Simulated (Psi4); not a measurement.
# SrF (SMILES [F][Sr]): UMP3/def2-TZVPP (core potential)

Aim: the vertical doublet–quartet gap of SrF at UMP3/def2-TZVPP (core potential), from 2 runs. 

Program for the calculation: Psi4 1.11.

3 further runs of the same task are left out: 2 that didn't finish, 1 set aside as unsound or not needed.

**1. The molecule**

SrF has 2 atoms, charge 0, and is taken as a doublet. SMILES: `[F][Sr]`. Geometry: relaxed at PBE0-D4/def2-TZVP.

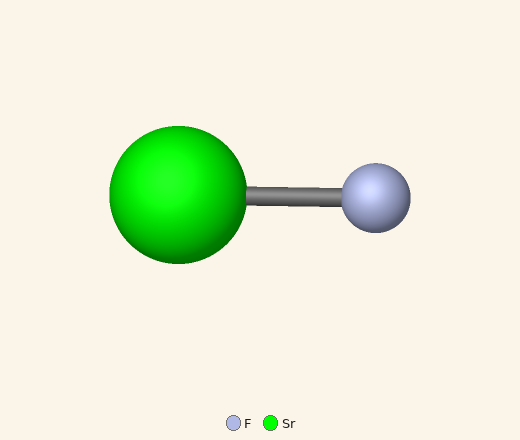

The structure, seen from a chosen angle (fluorine light blue, strontium green).

**2. The energy at UMP3/def2-TZVPP (core potential)**

File fsr_ase.py:

```python
import numpy as np
from ase.calculators.psi4 import Psi4
from ase import Atoms

mol = Atoms(['F', 'Sr'], positions=[
    [0.000000, 0.000000, -0.069330],
    [0.000000, 0.000000, 2.012350],
])
calc = Psi4(atoms=mol, method='mp3', basis='def2-TZVPP', memory='2200MB', num_threads=1, charge=0, multiplicity=2, label='calc', reference='uhf')
calc.psi4.set_options({'puream': True, 'e_convergence': 1e-09, 'd_convergence': 1e-08, 'scf_type': 'pk', 'num_frozen_docc': 1, 'maxiter': 100, 'mp_type': 'conv'})
mol.calc = calc

print(f'energy: {mol.get_potential_energy():.6f} eV')
```

Run with:

```sh
$ python fsr_ase.py
```

calc.dat:

```text
[...]
    !!!  WARNING: ECP capability is in beta. Please check occupations closely.  !!!
[...]
  Running in c1 symmetry.
[...]
  Nuclear repulsion =   22.878611967401330
[...]
  Multiplicity = 2
[...]
  Nalpha       = 10
  Nbeta        = 9
[...]
    Number of basis functions: 71
[...]
   @UHF iter   1:  -129.79555059792139   -4.05381e-01   7.25984e-03 ADIIS/DIIS
[...]
   @UHF iter  13:  -129.90647824232025   -7.10543e-12   7.93670e-09 DIIS
[...]
   @S^2 Observed:                7.503904939E-01
[...]
    Orbital Energies [Eh]
    ---------------------
    Alpha Occupied:
       1A    -26.152509     2A     -1.941181     3A     -1.434474
       4A     -1.086872     5A     -1.086872     6A     -1.071729
       7A     -0.524787     8A     -0.518989     9A     -0.518989
      10A     -0.192230
    Alpha Virtual:
      11A      0.010529    12A      0.010529    13A      0.033783
      14A      0.070342    15A      0.070342    16A      0.101079
      17A      0.101079    18A      0.102567    19A      0.122826
      20A      0.171901    21A      0.171901    22A      0.193408
      23A      0.193408    24A      0.196132    25A      0.223330
[...]
  @UHF Final Energy:  -129.90647824232025
   => Energetics <=
    Nuclear Repulsion Energy =             22.8786119674013300
    One-Electron Energy =                -236.7208276838645702
    Two-Electron Energy =                  83.9357374741429965
    Total Energy =                       -129.9064782423202473
  UHF NO Occupations:
  HONO-2 :    8  A 1.9999407
  HONO-1 :    9  A 1.9999407
[...]
 Multipole Moments:
 ------------------------------------------------------------------------------------
     Multipole            Electronic (a.u.)      Nuclear  (a.u.)        Total (a.u.)
 ------------------------------------------------------------------------------------
 L = 1.  Multiply by 2.5417464519 to convert [e a0] to [Debye]
 Dipole X            :          0.0000002            0.0000000            0.0000002
 Dipole Y            :         -0.0000000            0.0000000           -0.0000000
 Dipole Z            :         23.3323809          -22.1214492            1.2109317
 Magnitude           :                                                    1.2109317
[...]
	SCS-MP2 Total Energy (a.u.)        :  -130.34900043478356
	SOS-MP2 Total Energy (a.u.)        :  -130.34111532251575
[...]
	SOS-PI-MP2 Total Energy (a.u.)     :  -130.37454894406923
[...]
	MP2 Total Energy (a.u.)            :  -130.36477065931922
[...]
	SCS-MP3 Total Energy (a.u.)        :  -130.35026489259917
[...]
	MP3 Total Energy (a.u.)            :  -130.36982849058165
[...]
```

The script printed:

```text
energy: -3547.543729 eV
```

It took 4.5 s on 1 thread of AMD EPYC 9R45 (Zen 5), shared host; peak memory 0.46 GiB.

**3. The quartet at the same level**

File job.py:

```python
import psi4

psi4.set_memory(2200000000)
psi4.set_num_threads(1)
psi4.set_output_file('run.log', False)

geom = psi4.geometry("""
0 4
F      0.00000000     0.00000000    -0.13101471
Sr     0.00000000     0.00000000     3.80279037
units bohr
symmetry c1
no_reorient
no_com
""")

options = {'basis': 'def2-TZVPP', 'reference': 'uhf', 'puream': True, 'e_convergence': 1e-09, 'd_convergence': 1e-08, 'scf_type': 'pk', 'num_frozen_docc': 1, 'maxiter': 100, 'mp_type': 'conv'}
psi4.set_options(options)

E, wfn = psi4.energy('mp3', return_wfn=True)
print(f'total energy {E:.8f} hartree = {E * 27.211386:.5f} eV')
```

Run with:

```sh
$ python job.py
```

run.log:

```text
[...]
    !!!  WARNING: ECP capability is in beta. Please check occupations closely.  !!!
[...]
  Running in c1 symmetry.
[...]
  Nuclear repulsion =   22.878611972304434
[...]
  Multiplicity = 4
[...]
  Nalpha       = 11
  Nbeta        = 8
[...]
    Number of basis functions: 71
[...]
   @UHF iter   1:  -129.61234904056883   -2.22079e-01   3.38596e-03 DIIS/ADIIS
[...]
   @UHF iter  15:  -129.66976629407472   -7.58860e-12   5.18381e-09 DIIS
[...]
   @S^2 Observed:                3.754369478E+00
[...]
    Orbital Energies [Eh]
    ---------------------
    Alpha Occupied:
       1A    -26.555425     2A     -2.008007     3A     -1.834915
       4A     -1.184998     5A     -1.141095     6A     -1.138733
       7A     -0.967540     8A     -0.883861     9A     -0.883718
      10A     -0.232236    11A     -0.141805
    Alpha Virtual:
      12A      0.004497    13A      0.015491    14A      0.047159
      15A      0.048749    16A      0.059866    17A      0.067288
      18A      0.067828    19A      0.101714    20A      0.149113
      21A      0.156443    22A      0.164612    23A      0.166090
      24A      0.173709    25A      0.175506    26A      0.175557
[...]
  @UHF Final Energy:  -129.66976629407472
   => Energetics <=
    Nuclear Repulsion Energy =             22.8786119723044337
    One-Electron Energy =                -232.9299451505008278
    Two-Electron Energy =                  80.3815668841216535
    Total Energy =                       -129.6697662940747477
  UHF NO Occupations:
  HONO-2 :    9  A 1.0000000
  HONO-1 :   10  A 1.0000000
[...]
 Multipole Moments:
 ------------------------------------------------------------------------------------
     Multipole            Electronic (a.u.)      Nuclear  (a.u.)        Total (a.u.)
 ------------------------------------------------------------------------------------
 L = 1.  Multiply by 2.5417464519 to convert [e a0] to [Debye]
 Dipole X            :          0.0000005            0.0000000            0.0000005
 Dipole Y            :          0.0000007            0.0000000            0.0000007
 Dipole Z            :        -37.9297148           36.8487713           -1.0809435
 Magnitude           :                                                    1.0809435
[...]
	SCS-MP2 Total Energy (a.u.)        :  -130.04260695119797
	SOS-MP2 Total Energy (a.u.)        :  -130.03728468441045
[...]
	SOS-PI-MP2 Total Energy (a.u.)     :  -130.06555532982088
[...]
	MP2 Total Energy (a.u.)            :  -130.05325148477300
[...]
	SCS-MP3 Total Energy (a.u.)        :  -130.04852898444344
[...]
	MP3 Total Energy (a.u.)            :  -130.07693961775487
[...]
```

Standard output:

```text
total energy -130.07693962 hartree = -3539.57381 eV
```

Run time: 4.5 s. Hardware: 1 thread of AMD EPYC 9R45 (Zen 5), shared host; peak memory 0.46 GiB.

**4. Summary of results**

Level: UMP3/def2-TZVPP (core potential), 1 core orbital frozen.

```
                                                           quantity          value
                                              doublet: total energy  -130.36983 Eh
doublet: HOMO energy (Hartree–Fock orbitals) (highest over α and β)       -5.23 eV
 doublet: LUMO energy (Hartree–Fock orbitals) (lowest over α and β)        0.08 eV
                doublet: correlation energy (1 core orbital frozen)     -463.4 mEh
                         doublet: ⟨S²⟩ of the reference determinant          0.750
                                              quartet: total energy  -130.07694 Eh
quartet: HOMO energy (Hartree–Fock orbitals) (highest over α and β)       -3.86 eV
 quartet: LUMO energy (Hartree–Fock orbitals) (lowest over α and β)       -2.88 eV
                quartet: correlation energy (1 core orbital frozen)     -407.2 mEh
                         quartet: ⟨S²⟩ of the reference determinant          3.754
                   vertical energy of the quartet above the doublet       7.970 eV
```

In words: At this shape the quartet lies 7.97 eV (184 kcal/mol) above the doublet.
